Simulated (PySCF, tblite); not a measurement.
# C₇H₇F: changes of charge

Wanted: changes of charge for C₇H₇F (`Cc1ccccc1F`).

Computed with tblite 0.8.0 and PySCF 2.14.0 and routines of our own; the level stands in each step. Atoms count from 0.

## Step 1: The system as given

15 atoms, charge 0, multiplicity 1; geometry from: start built from the parent or by distance geometry.

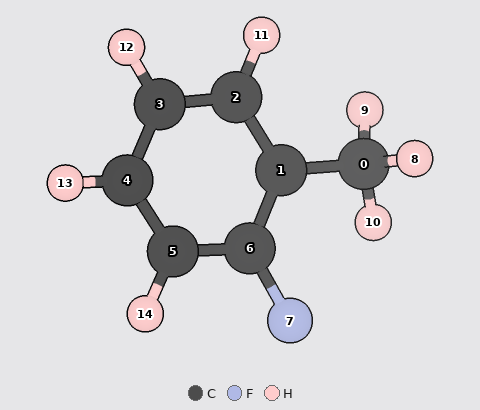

The starting geometry (carbon dark grey, fluorine light blue, hydrogen pink).

## Step 2: Geometry optimisation with GFN2-xTB

Job settings and geometry (Å):

```
{"job": {"kind": "relax", "xc": "GFN2-xTB", "basis": "xTB"}, "charge": 0, "multiplicity": 1}
C     -2.155000    -0.169800    -0.094400
C     -0.700000    -0.061000    -0.046800
C      0.097600    -1.220400     0.039000
C      1.444300    -1.100800     0.075200
C      2.044700     0.120400     0.107700
C      1.240700     1.248400     0.027000
C     -0.123300     1.191100    -0.036300
F     -0.821500     2.339400    -0.077200
H     -2.602900    -0.203600     0.923000
H     -2.449800    -1.062800    -0.685900
H     -2.544100     0.735400    -0.645300
H     -0.362500    -2.212500     0.037500
H      2.043100    -2.003600     0.159300
H      3.136800     0.168600     0.135600
H      1.743200     2.247200     0.037800
```

Launch:

```sh
$ OMP_NUM_THREADS=1 python redox_run.py task.json out
```

The driver reads the jobs from task.json and runs them one after another.

The log of the run:

```text
step      E/eV     max force
  0    -633.20685    2.677
  1    -633.37685    1.153
  2    -633.42403    0.582
  3    -633.44963    0.448
  4    -633.47188    0.354
  5    -633.48028    0.210
  6    -633.48508    0.148
  7    -633.48778    0.123
  8    -633.48924    0.108
  9    -633.48991    0.064
 10    -633.49035    0.068
 11    -633.49070    0.057
 12    -633.49097    0.034
 13    -633.49112    0.027
 14    -633.49120    0.020
 15    -633.49125    0.019
 16    -633.49129    0.016
 17    -633.49133    0.017
 18    -633.49136    0.014
 19    -633.49139    0.016
 20    -633.49143    0.020
 21    -633.49148    0.019
 22    -633.49154    0.021
 23    -633.49160    0.019
 24    -633.49166    0.021
 25    -633.49172    0.020
 26    -633.49175    0.014
 27    -633.49177    0.010
```

Step by step:

```
step  energy from step 0 (eV)  largest force (eV/Å)
   0                   0.0000                2.6770
   1                  -0.1700                1.1526
   2                  -0.2172                0.5822
   3                  -0.2428                0.4482
   4                  -0.2650                0.3545
   5                  -0.2734                0.2101
   6                  -0.2782                0.1478
   7                  -0.2809                0.1234
   8                  -0.2824                0.1081
   9                  -0.2831                0.0636
  10                  -0.2835                0.0677
  11                  -0.2838                0.0570
  12                  -0.2841                0.0339
  13                  -0.2843                0.0269
  14                  -0.2844                0.0197
  15                  -0.2844                0.0195
  16                  -0.2844                0.0158
  17                  -0.2845                0.0168
  18                  -0.2845                0.0140
  19                  -0.2845                0.0163
  20                  -0.2846                0.0200
  21                  -0.2846                0.0194
  22                  -0.2847                0.0211
  23                  -0.2847                0.0186
  24                  -0.2848                0.0210
  25                  -0.2849                0.0198
  26                  -0.2849                0.0143
  27                  -0.2849                0.0099
```

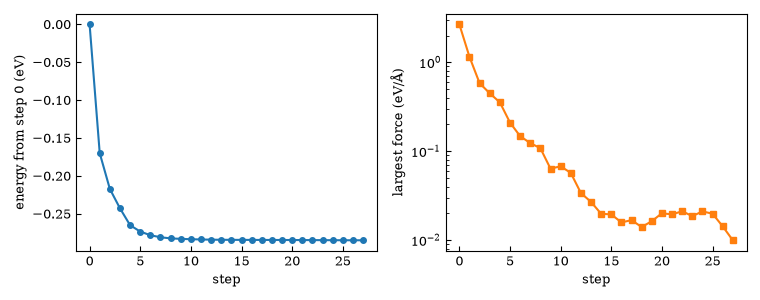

Energy and force, step by step.

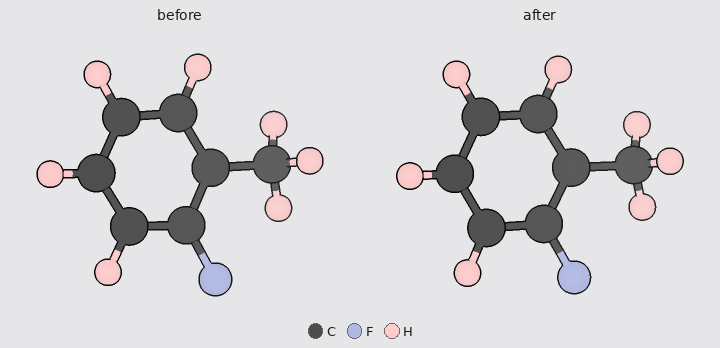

The geometry before (left) and after (right).

Distances of close pairs at the start and the end, largest changes first:

```
  bond  before (Å)  after (Å)  change (Å)
C0–H10       1.129      1.087      -0.042
C5–H14       1.118      1.079      -0.039
 C0–C1       1.460      1.497      +0.037
 C2–C3       1.352      1.384      +0.031
 C0–H9       1.111      1.087      -0.024
 C3–C4       1.361      1.384      +0.023
 C0–H8       1.112      1.091      -0.022
 C1–C2       1.410      1.389      -0.021
```

The end geometry stands in the next job.

## Step 3: Infrared spectrum with GFN2-xTB

Job settings and geometry (Å):

```
{"job": {"kind": "ir", "xc": "GFN2-xTB", "basis": "xTB"}, "charge": 0, "multiplicity": 1}
C     -2.205499    -0.163590    -0.114889
C     -0.712725    -0.072141    -0.048461
C      0.087179    -1.205971     0.020039
C      1.465351    -1.111091     0.097049
C      2.080129     0.129314     0.105129
C      1.310543     1.276964     0.037442
C     -0.064138     1.156623    -0.034948
F     -0.803328     2.289460    -0.101077
H     -2.622101    -0.201830     0.892292
H     -2.508988    -1.064071    -0.643284
H     -2.622283     0.705778    -0.617549
H     -0.385101    -2.177362     0.011628
H      2.060521    -2.010162     0.149475
H      3.155038     0.204931     0.162049
H      1.756574     2.259126     0.041282
```

The log of the run:

```text
mode    cm-1     km/mol
  1      22.8      0.54
  2     164.4      2.39
  3     256.5      0.17
  4     273.7      3.22
  5     404.8      3.81
  6     417.4      0.48
  7     496.5      2.62
  8     502.5      2.22
  9     553.1      1.19
 10     656.9      1.26
 11     775.3     22.08
 12     781.0     35.19
 13     819.7      7.52
 14     879.6      0.57
 15     912.3      0.69
 16     926.9      0.08
 17    1008.3      2.28
 18    1034.8     10.67
 19    1084.8      3.36
 20    1113.8     43.85
 21    1176.5      1.94
 22    1192.4     36.49
 23    1243.6     23.87
 24    1271.5     35.00
 25    1325.5      0.05
 26    1404.6      7.99
 27    1437.9     10.71
 28    1473.9      9.54
 29    1478.6      6.35
 30    1488.1     51.95
 31    1589.4     15.76
 32    1607.6      1.43
 33    2998.7     21.25
 34    3040.6     21.37
 35    3047.2     10.55
 36    3081.9      9.43
 37    3090.0     24.45
 38    3099.1     44.97
 39    3109.4     21.13
ZPE 306.492  H(298)-E 328.056  G(298)-E 223.628 kJ/mol  S 350.26 J/(mol K)
```

The strongest bands and the atoms that carry them (share of the mass-weighted mode):

| cm⁻¹ | km/mol | atoms |
| --- | --- | --- |
| 781 | 35.2 | H12 25 %, H13 24 %, H14 14 %, H11 14 % |
| 1114 | 43.9 | C6 16 %, H13 15 %, H11 14 %, C2 13 % |
| 1192 | 36.5 | H12 27 %, C6 20 %, H11 15 % |
| 1244 | 23.9 | H14 28 %, C6 21 %, H13 16 %, H11 11 % |
| 1272 | 35.0 | H11 28 %, C1 24 %, H12 11 % |
| 1488 | 52.0 | C1 18 %, C5 13 %, C6 12 % |
| 3090 | 24.4 | H13 43 %, H12 23 %, H11 23 % |
| 3099 | 45.0 | H12 37 %, H13 29 %, H14 17 % |

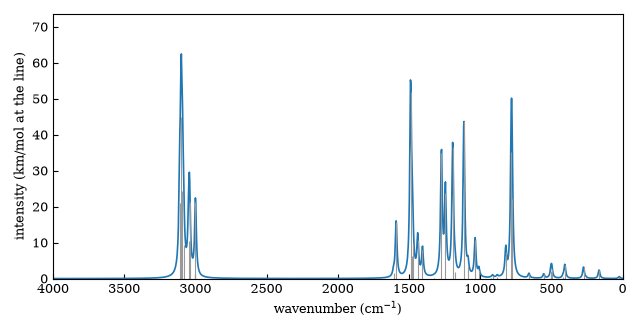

The infrared spectrum from these modes, unscaled. Lines are broadened to a width of 14 cm⁻¹ (Lorentzian).

## Step 4: Relaxing the molecule at PBE0-D3(BJ)/def2-SVP

The job, as its differences from that of step 3:

```diff
@@ -1,2 +1,2 @@
-{"job": {"kind": "ir", "xc": "GFN2-xTB", "basis": "xTB"}, "charge": 0, "multiplicity": 1}
+{"job": {"xc": "PBE0", "basis": "def2-SVP", "d3": "d3bj", "grid": 1, "kind": "geom"}, "charge": 0, "multiplicity": 1}
 C     -2.205499    -0.163590    -0.114889
```

The log of the run:

```text
step   0  E = -370.12658356  max force = 0.014898
step   1  E = -370.12807614  max force = 0.002589
step   2  E = -370.12813367  max force = 0.000248
step   3  E = -370.12822991  max force = 0.002418
step   4  E = -370.12839121  max force = 0.004976
step   5  E = -370.12846998  max force = 0.002743
step   6  E = -370.12850938  max force = 0.000231
step   7  E = -370.12851000  max force = 0.000041
optimisation converged
```

It took 76 s on 1 thread of Intel Xeon Platinum 8488C, shared host; peak memory 0.59 GiB.

Step by step:

| step | energy from step 0 (eV) | largest force component (eV/Å) |
| --- | --- | --- |
| 0 | 0.0000 | 0.7661 |
| 1 | -0.0406 | 0.1331 |
| 2 | -0.0422 | 0.0128 |
| 3 | -0.0448 | 0.1243 |
| 4 | -0.0492 | 0.2559 |
| 5 | -0.0513 | 0.1411 |
| 6 | -0.0524 | 0.0119 |
| 7 | -0.0524 | 0.0021 |

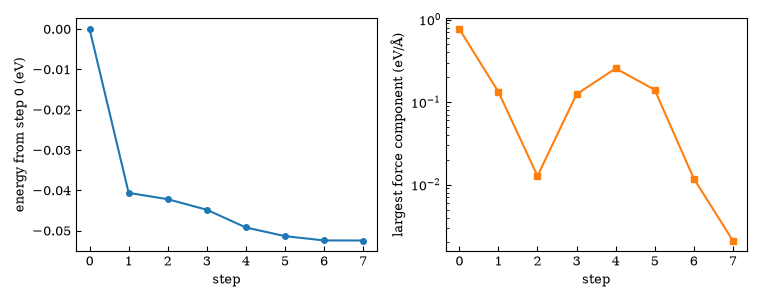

Energy and force, step by step.

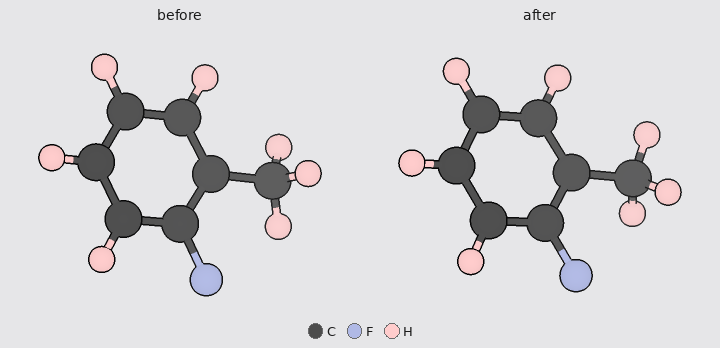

The geometry before (left) and after (right).

Distances of close pairs at the start and the end, largest changes first:

```csv
bond,before (Å),after (Å),change (Å)
C6–F7,1.354,1.337,-0.017
C0–H10,1.087,1.101,+0.014
C2–H11,1.080,1.093,+0.013
C4–H13,1.079,1.092,+0.013
C5–H14,1.079,1.092,+0.013
C3–H12,1.079,1.092,+0.013
C2–C3,1.384,1.395,+0.011
C0–H9,1.087,1.098,+0.011
```

The end geometry stands in the next job.

| at the end point | value |
| --- | --- |
| point group (found at 0.08 Å tolerance) | Cs |
| rotational constants (GHz, main isotopes) | 3.260, 2.183, 1.318 |
| dipole moment (D) | 1.07 |

## Step 5: Harmonic vibrations (C7H7F): PBE0-D3(BJ)/def2-SVP

Job settings and geometry (Å):

```
{"job": {"xc": "PBE0", "basis": "def2-SVP", "d3": "d3bj", "grid": 2, "kind": "hessian"}, "charge": 0, "multiplicity": 1}
C     -2.202853    -0.228736    -0.136240
C     -0.712630    -0.109183    -0.049358
C      0.144391    -1.212339    -0.103928
C      1.528864    -1.066791    -0.019501
C      2.086480     0.201940     0.122263
C      1.257958     1.321669     0.179749
C     -0.115503     1.146247     0.093341
F     -0.909107     2.220997     0.149027
H     -2.689029     0.176846     0.764848
H     -2.506429    -1.278268    -0.248743
H     -2.599338     0.338926    -0.992583
H     -0.291934    -2.208747    -0.215418
H      2.172338    -1.948015    -0.064732
H      3.169650     0.325799     0.189589
H      1.657242     2.331470     0.290974
```

The log of the run:

```text
coarse grid: 13032 points
cycle   1  E = -370.0206688522  dE =  1.180e+00  |g| = 4.983e-01  |ddm| = 4.547e+00
cycle   2  E = -369.9955611629  dE =  2.511e-02  |g| = 6.251e-01  |ddm| = 1.154e+00
cycle   3  E = -370.0720063015  dE = -7.645e-02  |g| = 9.099e-02  |ddm| = 6.313e-01
cycle   4  E = -370.0739894398  dE = -1.983e-03  |g| = 3.574e-02  |ddm| = 1.469e-01
cycle   5  E = -370.0743202797  dE = -3.308e-04  |g| = 1.139e-02  |ddm| = 5.033e-02
cycle   6  E = -370.0743511787  dE = -3.090e-05  |g| = 2.333e-03  |ddm| = 1.474e-02
cycle   7  E = -370.0743524416  dE = -1.263e-06  |g| = 6.133e-04  |ddm| = 3.047e-03
final grid: 127664 points
cycle   8  E = -370.1285463485  dE = -2.836e-05  |g| = 7.810e-03  |ddm| = 4.416e-02
cycle   9  E = -370.1285398087  dE =  6.540e-06  |g| = 9.965e-03  |ddm| = 1.981e-02
cycle  10  E = -370.1285614813  dE = -2.167e-05  |g| = 1.184e-03  |ddm| = 1.166e-02
cycle  11  E = -370.1285617523  dE = -2.709e-07  |g| = 1.212e-04  |ddm| = 1.459e-03
cycle  12  E = -370.1285617546  dE = -2.345e-09  |g| = 5.585e-05  |ddm| = 2.307e-04
cycle  13  E = -370.1285617553  dE = -7.118e-10  |g| = 2.731e-05  |ddm| = 9.145e-05
cycle  14  E = -370.1285617555  dE = -2.029e-10  |g| = 3.877e-06  |ddm| = 3.259e-05
cycle  15  E = -370.1285617555  dE = -5.002e-12  |g| = 9.258e-07  |ddm| = 4.936e-06
converged SCF energy = -370.1285617555

mode    cm-1
  1      88.7
  2     182.5
  3     274.6
  4     276.9
  5     440.1
  6     456.2
  7     537.6
  8     559.1
  9     586.5
 10     728.9
 11     776.4
 12     779.0
 13     851.7
 14     876.7
 15     963.4
 16     994.3
 17    1008.0
 18    1046.8
 19    1066.7
 20    1131.7
 21    1165.0
 22    1225.8
 23    1292.4
 24    1302.8
 25    1392.4
 26    1401.5
 27    1448.9
 28    1452.8
 29    1507.4
 30    1554.6
 31    1676.6
 32    1704.8
 33    3060.2
 34    3142.2
 35    3173.4
 36    3201.6
 37    3214.8
 38    3228.0
 39    3237.6
ZPE 317.061  H(298)-E 337.525  G(298)-E 235.736 kJ/mol  S 341.40 J/(mol K)
```

Wall time 9.8 min (1 thread of Intel Xeon Platinum 8488C, shared host); peak memory 2.1 GiB.

Zero-point energy 317.06 kJ/mol (xTB gave 306.49).

## Step 6: Single point (C7H7F): wB97X-D3(BJ)/ma-def2-TZVP

Geometry: PBE0-D3(BJ)/def2-SVP.

The job, as its differences from that of step 5:

```diff
@@ -1,2 +1,2 @@
-{"job": {"xc": "PBE0", "basis": "def2-SVP", "d3": "d3bj", "grid": 2, "kind": "hessian"}, "charge": 0, "multiplicity": 1}
+{"job": {"kind": "sp", "xc": "wB97X", "basis": "ma-def2-TZVP", "d3": "d3bj", "grid": 2}, "charge": 0, "multiplicity": 1}
 C     -2.202853    -0.228736    -0.136240
```

The log of the run:

```text
coarse grid: 13032 points
cycle   1  E = -371.0477060064  dE =  1.682e+00  |g| = 5.136e-01  |ddm| = 5.295e+00
cycle   2  E = -371.0638740463  dE = -1.617e-02  |g| = 5.107e-01  |ddm| = 9.547e-01
cycle   3  E = -371.1022786697  dE = -3.840e-02  |g| = 5.542e-02  |ddm| = 3.476e-01
cycle   4  E = -371.1029175916  dE = -6.389e-04  |g| = 2.204e-02  |ddm| = 1.320e-01
cycle   5  E = -371.1030253860  dE = -1.078e-04  |g| = 5.927e-03  |ddm| = 3.833e-02
cycle   6  E = -371.1030334700  dE = -8.084e-06  |g| = 1.113e-03  |ddm| = 9.489e-03
final grid: 127664 points
cycle   7  E = -371.0843408875  dE = -6.642e-05  |g| = 4.435e-03  |ddm| = 1.310e-01
cycle   8  E = -371.0843418854  dE = -9.979e-07  |g| = 3.912e-03  |ddm| = 1.342e-02
cycle   9  E = -371.0843439479  dE = -2.063e-06  |g| = 5.457e-04  |ddm| = 2.675e-03
cycle  10  E = -371.0843439963  dE = -4.844e-08  |g| = 1.950e-04  |ddm| = 1.456e-03
cycle  11  E = -371.0843440068  dE = -1.051e-08  |g| = 3.070e-05  |ddm| = 3.294e-04
cycle  12  E = -371.0843440076  dE = -7.396e-10  |g| = 1.685e-05  |ddm| = 1.172e-04
converged SCF energy = -371.0843440076
```

Wall time 47 s (1 thread of Intel Xeon Platinum 8488C, shared host); peak memory 1.4 GiB.

## Step 7: Single point (C₇H₇F+ (doublet)): wB97X-D3(BJ)/ma-def2-TZVP

Geometry: PBE0-D3(BJ)/def2-SVP, that of another charge or spin state.

The job, as its differences from that of step 6:

```diff
@@ -1,2 +1,2 @@
-{"job": {"kind": "sp", "xc": "wB97X", "basis": "ma-def2-TZVP", "d3": "d3bj", "grid": 2}, "charge": 0, "multiplicity": 1}
+{"job": {"kind": "sp", "xc": "wB97X", "basis": "ma-def2-TZVP", "d3": "d3bj", "grid": 2}, "charge": 1, "multiplicity": 2}
 C     -2.202853    -0.228736    -0.136240
```

The log of the run:

```text
final grid: 127664 points
cycle   1  E = -370.7550357982  dE = -1.500e-10  |g| = 5.666e-06  |ddm| = 1.380e-05
converged SCF energy = -370.7550357982
```

Run time: 4.6 min. Hardware: 1 thread of Intel Xeon Platinum 8488C, shared host; peak memory 1.7 GiB.

## Step 8: Geometry optimisation with GFN2-xTB

This step treats C7H7F+ (doublet), labelled `C[C]1C=CC=CC1=[F+]` (the label fixes atoms and charge, not where charge and spin sit).

Job settings and geometry (Å):

```
{"job": {"kind": "relax", "xc": "GFN2-xTB", "basis": "xTB"}, "charge": 1, "multiplicity": 2}
C     -2.186600    -0.234900    -0.141500
C     -0.723400    -0.100500    -0.072400
C      0.161800    -1.220000    -0.100700
C      1.526400    -1.052200    -0.040100
C      2.083300     0.198100     0.133600
C      1.247000     1.319900     0.171000
C     -0.115100     1.152100     0.082300
F     -0.897700     2.230000     0.154100
H     -2.680000     0.170000     0.763600
H     -2.515800    -1.280900    -0.243400
H     -2.606300     0.335000    -0.999500
H     -0.300400    -2.215500    -0.215500
H      2.161200    -1.945700    -0.048100
H      3.177100     0.323900     0.180700
H      1.649800     2.348400     0.291500
```

The log of the run:

```text
step      E/eV     max force
  0    -619.60155    1.910
  1    -619.71564    0.773
  2    -619.73140    0.286
  3    -619.74060    0.221
  4    -619.74765    0.182
  5    -619.75032    0.115
  6    -619.75199    0.097
  7    -619.75318    0.094
  8    -619.75395    0.080
  9    -619.75439    0.056
 10    -619.75477    0.060
 11    -619.75512    0.062
 12    -619.75538    0.037
 13    -619.75553    0.032
 14    -619.75563    0.026
 15    -619.75572    0.025
 16    -619.75582    0.026
 17    -619.75593    0.031
 18    -619.75603    0.030
 19    -619.75609    0.024
 20    -619.75614    0.021
 21    -619.75616    0.016
 22    -619.75618    0.013
 23    -619.75620    0.011
 24    -619.75621    0.009
```

Relaxation path:

| step | energy from step 0 (eV) | largest force (eV/Å) |
| --- | --- | --- |
| 0 | 0.0000 | 1.9104 |
| 1 | -0.1141 | 0.7731 |
| 2 | -0.1299 | 0.2860 |
| 3 | -0.1390 | 0.2212 |
| 4 | -0.1461 | 0.1822 |
| 5 | -0.1488 | 0.1152 |
| 6 | -0.1504 | 0.0970 |
| 7 | -0.1516 | 0.0939 |
| 8 | -0.1524 | 0.0803 |
| 9 | -0.1528 | 0.0561 |
| 10 | -0.1532 | 0.0597 |
| 11 | -0.1536 | 0.0616 |
| 12 | -0.1538 | 0.0367 |
| 13 | -0.1540 | 0.0316 |
| 14 | -0.1541 | 0.0260 |
| 15 | -0.1542 | 0.0251 |
| 16 | -0.1543 | 0.0263 |
| 17 | -0.1544 | 0.0315 |
| 18 | -0.1545 | 0.0300 |
| 19 | -0.1545 | 0.0241 |
| 20 | -0.1546 | 0.0209 |
| 21 | -0.1546 | 0.0164 |
| 22 | -0.1546 | 0.0127 |
| 23 | -0.1547 | 0.0114 |
| 24 | -0.1547 | 0.0095 |

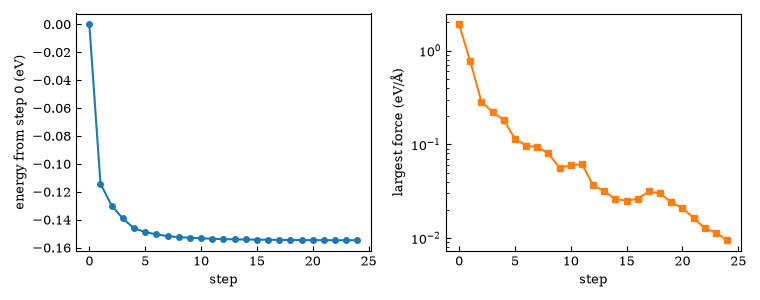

Energy and force, step by step.

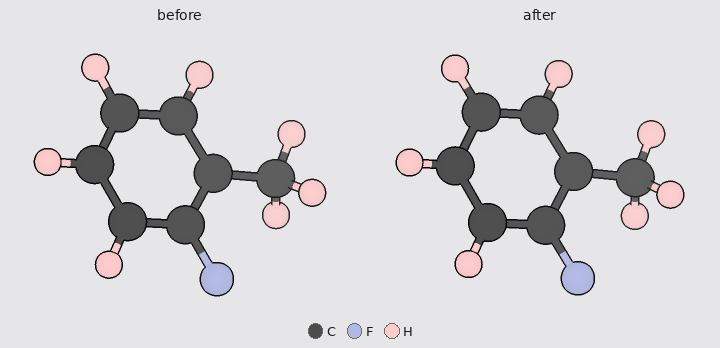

Before and after, at one scale.

Close pairs (by a distance rule), those that changed most:

```
  bond  before (Å)  after (Å)  change (Å)
 C1–C6       1.401      1.444      +0.043
 C3–C4       1.380      1.418      +0.039
C5–H14       1.111      1.080      -0.031
C2–H11       1.104      1.080      -0.024
 C1–C2       1.427      1.404      -0.023
C4–H13       1.102      1.080      -0.022
 C6–F7       1.334      1.317      -0.017
C3–H12       1.096      1.080      -0.016
```

The final coordinates are the input of the step that follows.

## Step 9: Vibrational analysis with GFN2-xTB

Job settings and geometry (Å):

```
{"job": {"kind": "ir", "xc": "GFN2-xTB", "basis": "xTB"}, "charge": 1, "multiplicity": 2}
C     -2.173355    -0.250137    -0.139023
C     -0.722397    -0.137954    -0.055878
C      0.142348    -1.243175    -0.109723
C      1.503148    -1.073864    -0.022041
C      2.064855     0.220536     0.121075
C      1.251288     1.340375     0.178080
C     -0.115990     1.163991     0.089990
F     -0.923209     2.202988     0.138279
H     -2.649422     0.210975     0.738335
H     -2.509115    -1.277592    -0.249058
H     -2.562751     0.365860    -0.962419
H     -0.280030    -2.230661    -0.220910
H      2.160770    -1.929245    -0.061594
H      3.137603     0.330788     0.184434
H      1.657530     2.334909     0.285918
```

The log of the run:

```text
mode    cm-1     km/mol
  1      90.1     19.86
  2     115.5      0.21
  3     220.0      0.01
  4     270.7      8.38
  5     288.3      2.22
  6     396.8      2.61
  7     405.5      3.41
  8     475.1      8.63
  9     544.7      0.35
 10     633.9     17.31
 11     710.6     32.80
 12     769.2     18.50
 13     811.8      1.45
 14     833.6     14.02
 15     894.3      0.04
 16     921.1      3.33
 17     925.5     28.05
 18     972.2      7.66
 19    1034.1     18.06
 20    1112.2     51.21
 21    1154.1     14.52
 22    1195.9     35.71
 23    1226.2     20.73
 24    1275.8    117.97
 25    1276.4    206.28
 26    1294.5     45.77
 27    1337.3     41.92
 28    1369.0     29.33
 29    1425.7    223.39
 30    1440.4     64.91
 31    1463.2     40.95
 32    1528.9     18.13
 33    2870.8     42.54
 34    2925.8    126.89
 35    3066.4      9.11
 36    3092.4      2.23
 37    3097.4      7.63
 38    3105.3     17.79
 39    3108.4     20.27
ZPE 297.148  H(298)-E 319.662  G(298)-E 212.279 kJ/mol  S 360.16 J/(mol K)
```

The strongest bands and the atoms that carry them (share of the mass-weighted mode):

```csv
cm⁻¹,km/mol,atoms
1112,51.2,"H13 35 %, H14 15 %, H11 11 %"
1276,118.0,"H8 18 %, H10 18 %, H11 13 %, C6 12 %"
1276,206.3,"H8 18 %, H10 17 %, C1 15 %, H14 15 %"
1294,45.8,"H9 58 %, H10 18 %, H8 17 %"
1426,223.4,"C5 32 %, C6 17 %, C4 11 %"
1440,64.9,"C1 25 %, H9 20 %, C0 16 %, H8 11 %"
2871,42.5,"H10 46 %, H8 46 %"
2926,126.9,"H8 48 %, H10 47 %"
```

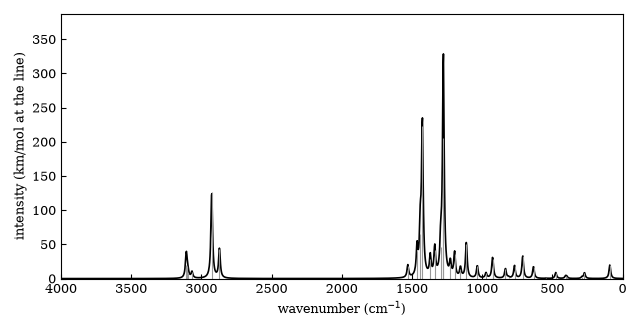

The infrared spectrum from these modes, unscaled. Lines are broadened to a width of 14 cm⁻¹ (Lorentzian).

(Continued in part 2 of 3.)
